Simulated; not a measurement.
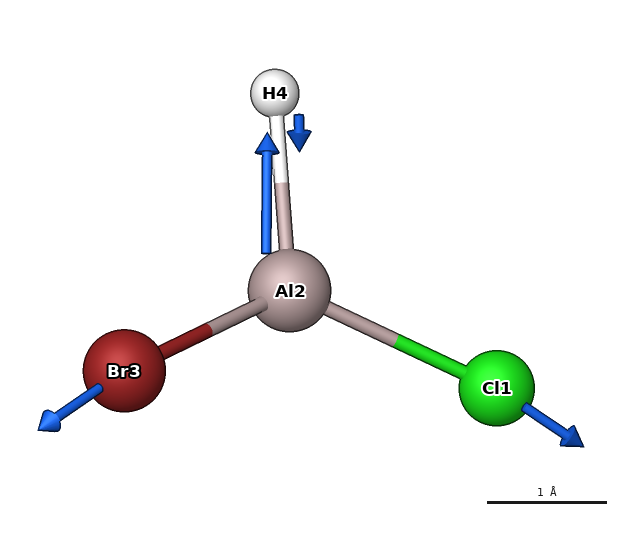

Arrows show the forces on the atoms, 0.3 Å of arrow for 1 eV/Å; forces under a tenth of the largest aren't drawn. Level of theory: PBE-D4/def2-TZVPP.

**On which atom is the force largest, and how large is it?**

On Al2: 3.51 eV/Å.

List the force components in the frame of the picture (x right, y up, z towards the viewer), in eV/Å.

| atom | Fx | Fy | Fz |
| --- | --- | --- | --- |
| Cl1 | 1.70 | −1.15 | −0.64 |
| Al2 | 0.03 | 3.43 | −0.74 |
| Br3 | −1.75 | −1.21 | 1.61 |
| H4 | 0.02 | −1.07 | −0.24 |

Cost: the PBE-D4/def2-TZVPP run behind this (4 atoms in its input) needed 0.95 s on 4 threads (processor not recorded). The program was a development build.
